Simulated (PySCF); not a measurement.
# Single-point calculation of PtSe₂ (charge +1)

- system: PtSe₂, charge +1, multiplicity 4
- method: UKS-based B3LYP, Pt def2-SVP with ECP60, Se def2-SVP; non-relativistic Hamiltonian with a scalar-relativistic core potential; density fitting (PySCF 2.14.0)

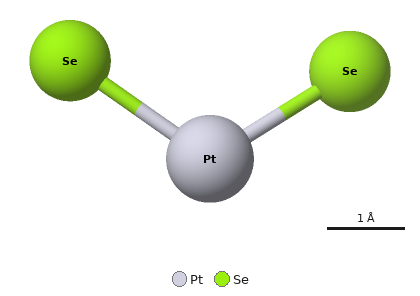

The input geometry (ball-and-stick view, seen at a tilt). Sticks mark near contacts. Bond lengths as drawn: Pt–Se 2.25 Å.

### Input file
```python
from pyscf import gto, scf, dft
mol = gto.M(atom='''
Pt     0.000000    -0.000000    -0.583250
Se     1.839170    -0.000000     0.714140
Se    -1.839170     0.000000     0.714140''',
    basis={'Pt': 'def2-SVP', 'Se': 'def2-SVP'},
    ecp={'Pt': 'def2-SVP'},
    charge=1, spin=3)
mf = dft.UKS(mol, xc='B3LYP')
mf.grids.atom_grid = (50, 194)
aux = {'Pt': 'def2-universal-JKFIT', 'Se': 'def2-universal-JKFIT'}
mf = mf.density_fit(auxbasis=aux)
mf.conv_tol = 1e-08
mf.diis_space = 10
mf.max_cycle = 60
mf.init_guess = 'minao'
mf.verbose = 4
mf.kernel()
```

The script is an equivalent of the set-up of the self-consistent field. The run itself was carried out by a driver, which started from the orbitals of the step before it where there was one and computed the further properties.

Command:
```bash
OMP_NUM_THREADS=4 python axn.py task.json out
```

### The program's output
```
init E= -4908.83584885751
  alpha nocc = 44  HOMO = -0.529952681250744  LUMO = -0.507882373842845
  beta  nocc = 41  HOMO = -0.565399639506595  LUMO = -0.561117904368605
cycle= 1 E= -4920.72957946947  delta_E= -11.9  |g|= 1.19  |ddm|= 5.73
  alpha nocc = 44  HOMO = -0.0648841693928484  LUMO = -0.0212238124105855
  beta  nocc = 41  HOMO = -0.123836735263434  LUMO = -0.0669352263555161
cycle= 2 E= -4906.99531951551  delta_E= 13.7  |g|= 3.76  |ddm|=  8.7
  alpha nocc = 44  HOMO = -0.48028427922159  LUMO = -0.381926843272487
  beta  nocc = 41  HOMO = -0.480610267822626  LUMO = -0.425428933656172
  HOMO = -0.480284279222  LUMO = -0.425428933656  gap/eV = 1.49269
cycle= 3 E= -4921.66154617663  delta_E= -14.7  |g|= 0.0954  |ddm|= 8.29
  alpha nocc = 44  HOMO = -0.458196058807044  LUMO = -0.337632753040736
  beta  nocc = 41  HOMO = -0.450730023219067  LUMO = -0.379024619524975
  HOMO = -0.450730023219  LUMO = -0.379024619525  gap/eV = 1.95120
cycle= 4 E= -4921.65455934017  delta_E= 0.00699  |g|= 0.168  |ddm|= 0.37
  alpha nocc = 44  HOMO = -0.464817627350067  LUMO = -0.344045622600982
  beta  nocc = 41  HOMO = -0.454728602006628  LUMO = -0.384712158690899
  HOMO = -0.454728602007  LUMO = -0.384712158691  gap/eV = 1.90524
cycle= 5 E= -4921.66696484895  delta_E= -0.0124  |g|= 0.0714  |ddm|= 0.11
  alpha nocc = 44  HOMO = -0.469115081909413  LUMO = -0.348020641694837
  beta  nocc = 41  HOMO = -0.457722149286013  LUMO = -0.387573236902441
  HOMO = -0.457722149286  LUMO = -0.387573236902  gap/eV = 1.90885
cycle= 6 E= -4921.66906784154  delta_E= -0.0021  |g|= 0.0375  |ddm|= 0.052
  alpha nocc = 44  HOMO = -0.469932071988631  LUMO = -0.348544684689611
  beta  nocc = 41  HOMO = -0.45762642813398  LUMO = -0.387655850919866
  HOMO = -0.457626428134  LUMO = -0.38765585092  gap/eV = 1.90400
cycle= 7 E= -4921.66984894975  delta_E= -0.000781  |g|= 0.00824  |ddm|= 0.0498
  alpha nocc = 44  HOMO = -0.470450724098749  LUMO = -0.348849479924248
  beta  nocc = 41  HOMO = -0.458082803907719  LUMO = -0.387971939241561
  HOMO = -0.458082803908  LUMO = -0.387971939242  gap/eV = 1.90781
cycle= 8 E= -4921.66987771803  delta_E= -2.88e-05  |g|= 0.00322  |ddm|= 0.0109
  alpha nocc = 44  HOMO = -0.470300128531301  LUMO = -0.348614486720585
  beta  nocc = 41  HOMO = -0.458014501711981  LUMO = -0.387829851394604
  HOMO = -0.458014501712  LUMO = -0.387829851395  gap/eV = 1.90982
cycle= 9 E= -4921.66988866824  delta_E= -1.1e-05  |g|= 0.00122  |ddm|= 0.00767
  alpha nocc = 44  HOMO = -0.470276321183771  LUMO = -0.348502012553694
  beta  nocc = 41  HOMO = -0.458024748923942  LUMO = -0.38779441427604
  HOMO = -0.458024748924  LUMO = -0.387794414276  gap/eV = 1.91106
cycle= 10 E= -4921.66989431872  delta_E= -5.65e-06  |g|= 0.000284  |ddm|= 0.0101
  alpha nocc = 44  HOMO = -0.470252461229449  LUMO = -0.348448225677093
  beta  nocc = 41  HOMO = -0.458026634957365  LUMO = -0.387779515414257
  HOMO = -0.458026634957  LUMO = -0.387779515414  gap/eV = 1.91152
cycle= 11 E= -4921.66989494345  delta_E= -6.25e-07  |g|= 0.000115  |ddm|= 0.00425
  alpha nocc = 44  HOMO = -0.470264732642922  LUMO = -0.34846483352186
  beta  nocc = 41  HOMO = -0.458043214840814  LUMO = -0.387798715246794
  HOMO = -0.458043214841  LUMO = -0.387798715247  gap/eV = 1.91145
cycle= 12 E= -4921.66989496728  delta_E= -2.38e-08  |g|= 2.81e-05  |ddm|= 0.000621
  alpha nocc = 44  HOMO = -0.470261259140212  LUMO = -0.348461680537205
  beta  nocc = 41  HOMO = -0.458039811279618  LUMO = -0.387796356409847
  HOMO = -0.45803981128  LUMO = -0.38779635641  gap/eV = 1.91142
cycle= 13 E= -4921.66989496846  delta_E= -1.18e-09  |g|= 1.3e-05  |ddm|= 0.000119
  alpha nocc = 44  HOMO = -0.470260882745907  LUMO = -0.348460658734917
  beta  nocc = 41  HOMO = -0.458040579580196  LUMO = -0.387796108472175
  HOMO = -0.45804057958  LUMO = -0.387796108472  gap/eV = 1.91145
```

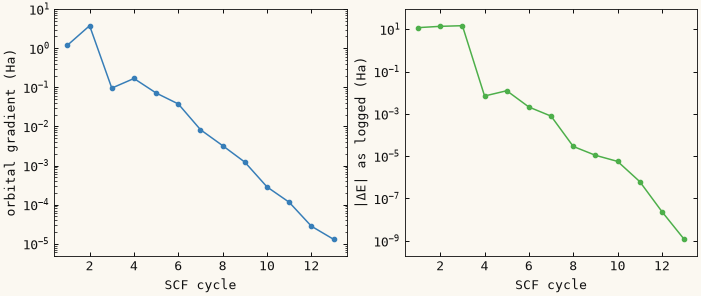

Convergence of the self-consistent field: orbital gradient and size of the energy change against the SCF cycle. The residual comes down, with one marked jump up, by a factor of about 3, at step 2.

```
Extra cycle  E= -4921.66989496759  delta_E= 8.75e-10  |g|= 4.46e-05  |ddm|= 6.41e-05
converged SCF energy = -4921.66989496759  <S^2> = 3.8373212  2S+1 = 4.0434249
```

### Key numbers

```tsv
quantity	value
outcome	converged
SCF energy	−4921.669895 hartree
hardware	4 threads of Intel Xeon @ 2.50GHz (Skylake/Cascade Lake), 189 GiB of memory available, shared host
wall time	42 s (CPU time 94 s)
peak memory	0.42 GiB
```
